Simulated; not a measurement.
# States layer by layer in tetragonal CuI monolayer

The density of states of tetragonal CuI monolayer, projected onto the atoms of each layer (PBE-D3(BJ), 10 × 10 k-points in the plane). Symbols along the top name the layers, the dashed line is the valence edge. The brightest or darkest 1 % of values share one colour.

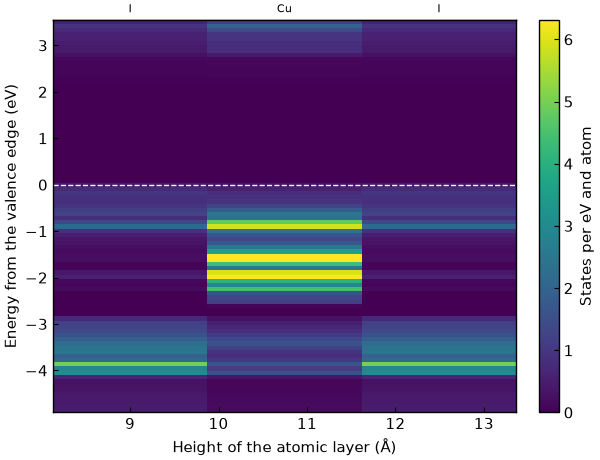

On this mesh of k-points the gap is 2.11 eV, and no layer has states in it. In the top 1 eV of the valence band the Cu layer at 10.7 Å has the most states per atom (2.03 per eV), in the lowest 1 eV of the conduction band the Cu layer at 10.7 Å (0.29). Only some of the empty bands were computed, so the map stops below the last of them and may lack states near its top. Spin–orbit coupling is left out. The sheet is a model: the run doesn't tell whether it can be made.

The run (SCF, bands and DOS, PBE-D3(BJ), CuI, 4 atoms, k-mesh 10×10×1, cutoff 420 eV) took 40 s on 2 threads of Arm Neoverse V1, shared host.
